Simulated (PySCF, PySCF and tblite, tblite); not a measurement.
# C8H10: a path driven as ring inversion, and NMR exchange, part 2 of 2

PySCF and tblite. Atoms count from 0. Earlier steps stand in the parts before.

### 9 Barriers, rates and exchange

Job settings and geometry (Å):

```
{"job": {"smiles": "CC1C=CC=CC=C1", "charge": 0, "mult": 1, "motion": "ring", "what": "7-membered ring", "atoms": [1, 2, 3, 4, 5, 6, 7], "ring": [1, 2, 3, 4, 5, 6, 7], "study": "path", "level": {"kind": "nmr", "xc": "PBE0", "basis": "pcSseg-1"}, "fields": [250, 500, 600], "first": 2, "seed": 187, "kind": "path"}, "charge": 0, "multiplicity": 1}
C     -2.371689    -0.057682     0.423381
C     -0.852214    -0.017252     0.350179
C     -0.333956     1.152371    -0.429579
C      0.955694     1.509013    -0.383192
C      1.993489     0.736014     0.236154
C      2.031025    -0.615260     0.258748
C      1.038026    -1.465208    -0.332598
C     -0.269567    -1.182969    -0.388866
H     -2.801303    -0.087328    -0.576290
H     -2.749673     0.824348     0.935989
H     -2.701331    -0.940129     0.967662
H     -0.425589     0.012251     1.361153
H     -1.043052     1.712293    -1.023240
H      1.270721     2.426793    -0.863850
H      2.863393     1.283032     0.578020
H      2.930026    -1.101416     0.617027
H      1.403679    -2.380234    -0.781578
H     -0.946440    -1.802322    -0.960777
```

The log of the run:

```text
stationary points (kcal/mol above the start)
  n  kind          group   xTB      DFT    lowest mode
  0  minimum      Cs       0.00     0.00     137.2
  1  saddle       Cs       7.42     7.36     -75.3
  2  minimum      Cs       1.51     1.16     146.6

GFN2-xTB energies: T/K, barrier G, reaction G (kcal/mol), k forward, k back (1/s)
 150.00     7.77     1.76       15.2   5.59e+03
 200.00     7.83     1.76   1.15e+04   9.51e+05
 250.00     7.92     1.75   6.16e+05   2.09e+07
 298.15     8.03     1.75   8.07e+06   1.54e+08
 350.00     8.16     1.75   5.83e+07   7.17e+08
 400.00     8.31     1.74   2.41e+08   2.17e+09
 500.00     8.63     1.75   1.76e+09   1.02e+10

PBE0/pcSseg-1 + D3(BJ) energies: T/K, barrier G, reaction G (kcal/mol), k forward, k back (1/s)
 150.00     7.70     1.42       18.6   2.16e+03
 200.00     7.77     1.41   1.34e+04   4.66e+05
 250.00     7.86     1.41   6.96e+05   1.18e+07
 298.15     7.97     1.40   8.94e+06   9.54e+07
 350.00     8.10     1.40   6.37e+07   4.77e+08
 400.00     8.24     1.40   2.61e+08   1.52e+09
 500.00     8.57     1.40   1.87e+09   7.65e+09
```

Barriers by level (kcal/mol; entropies in cal/(mol K)). Zero-point and thermal terms come from xTB in every row. ΔG‡ leaves symmetry out; the rate counts one path; effective ΔG‡, where given, is the barrier that would give that rate by Eyring's equation alone:

| level | ΔE‡ | with zero-point | ΔH‡ | ΔS‡ | ΔG‡ (298 K) | ΔE of reaction | k at 298 K (1/s) | effective ΔG‡ |
| --- | --- | --- | --- | --- | --- | --- | --- | --- |
| GFN2-xTB | 7.42 | 7.71 | 7.27 | -2.5 | 8.03 | 1.51 | 8.1e+06 | 8.03 |
| PBE0/pcSseg-1 + D3(BJ) | 7.36 | 7.64 | 7.21 | -2.5 | 7.97 | 1.16 | 8.9e+06 | 7.97 |

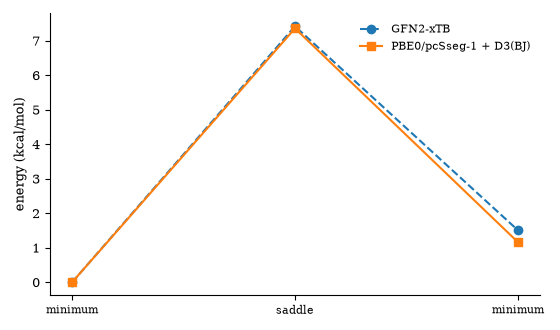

The xTB stationary points, at both levels.

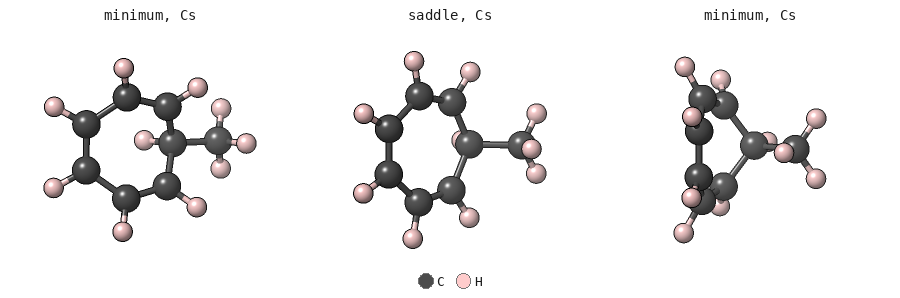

The stationary points in order.

Sites that the driver pairs across this motion, and where their lines would merge (no couplings; faster rotations, inversion at nitrogen or exchange between molecules can average them sooner):

| nucleus | sites: shielding (ppm) | proton frequency (MHz) | spread (Hz) | coalescence (K) | lines at 298 K |
| --- | --- | --- | --- | --- | --- |
| 13C | C0: 166.1; C0 (end): 177.4 | 600 | 1704 | not given | – |
| 1H | H11: 30.80; H11 (end): 28.51 | 600 | 1377 | not given | – |
| 1H | H8, H9, H10: 30.24; H8, H9, H10 (end): 31.23 | 600 | 596 | not given | – |
| 1H | H12, H17: 26.62; H12, H17 (end): 25.96 | 600 | 393 | not given | – |
| 13C | C2, C7: 56.6; C2, C7 (end): 55.1 | 600 | 217 | not given | – |
| 13C | C3, C6: 57.1; C3, C6 (end): 55.7 | 600 | 215 | not given | – |
| 1H | H14, H15: 24.57; H14, H15 (end): 24.73 | 600 | 93 | not given | – |
| 13C | C4, C5: 49.4; C4, C5 (end): 48.9 | 600 | 71 | not given | – |

A dash: the driver gave no coalescence for this row (it judged the minor form too scarce).

Rows that set an atom against itself at the end compare its shielding in the two forms.

### 10 Nudged elastic band, band settings drawn wide

Job settings and geometry (Å):

```
{"job": {"images": 9, "spring": 0.1, "start": "idpp", "climb": false, "fmax": 0.03, "method": "GFN1-xTB", "steps": 200, "xc": "GFN1-xTB", "basis": "xTB", "kind": "neb"}, "charge": 0, "multiplicity": 1}
C     -2.371689    -0.057682     0.423381
C     -0.852214    -0.017252     0.350179
C     -0.333956     1.152371    -0.429579
C      0.955694     1.509013    -0.383192
C      1.993489     0.736014     0.236154
C      2.031025    -0.615260     0.258748
C      1.038026    -1.465208    -0.332598
C     -0.269567    -1.182969    -0.388866
H     -2.801303    -0.087328    -0.576290
H     -2.749673     0.824348     0.935989
H     -2.701331    -0.940129     0.967662
H     -0.425589     0.012251     1.361153
H     -1.043052     1.712293    -1.023240
H      1.270721     2.426793    -0.863850
H      2.863393     1.283032     0.578020
H      2.930026    -1.101416     0.617027
H      1.403679    -2.380234    -0.781578
H     -0.946440    -1.802322    -0.960777
```

The log of the run:

```text
image   E - E0 / eV
  0       0.0000
  1       0.0343
  2       0.1315
  3       0.2071
  4       0.2224
  5       0.1889
  6       0.1196
  7       0.0354
  8      -0.0019
```

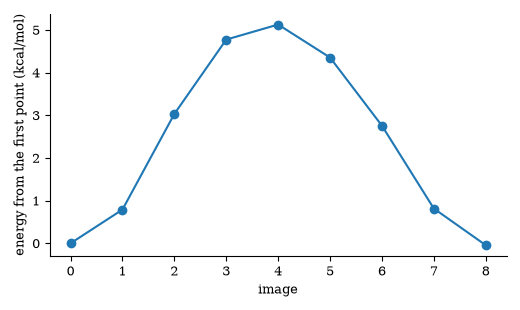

Energy along the band.

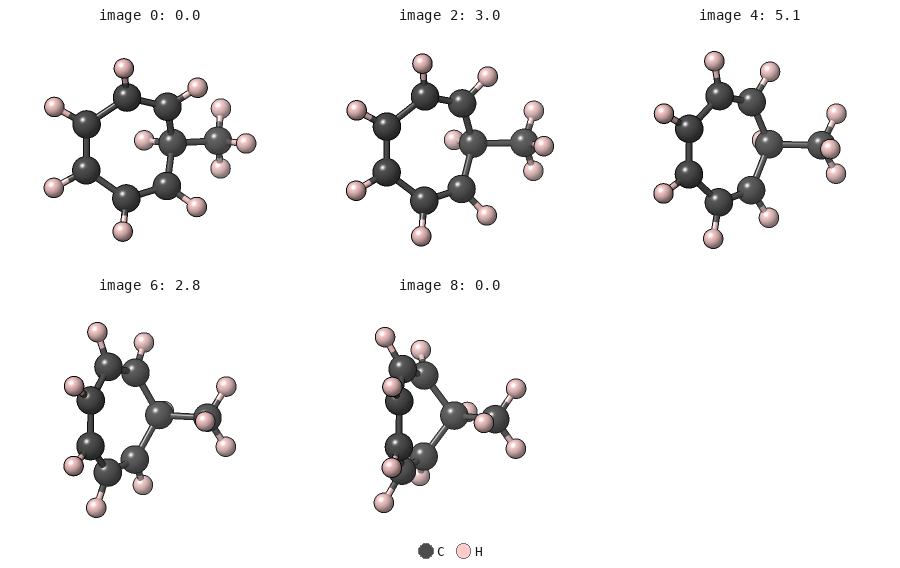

Images along the band, with energies in kcal/mol.

### 11 Results

The summary covers parts 1 to 2.

| quantity | value |
| --- | --- |
| barrier (PBE0/pcSseg-1 + D3(BJ)) | ΔE‡ 7.4, ΔG‡(298 K) 8.0 kcal/mol |
| barrier (GFN2-xTB) | ΔE‡ 7.4 kcal/mol |
| rate at 298 K | 8.9e+06 s⁻¹ |
| end of the path | 1.2 kcal/mol from the start |

DFT puts the top 7.4 kcal/mol above the start (xTB: 7.4); the rate from the DFT barrier is 8.9e+06 s⁻¹ at 298 K. An error of 1.4 kcal/mol changes that rate tenfold.
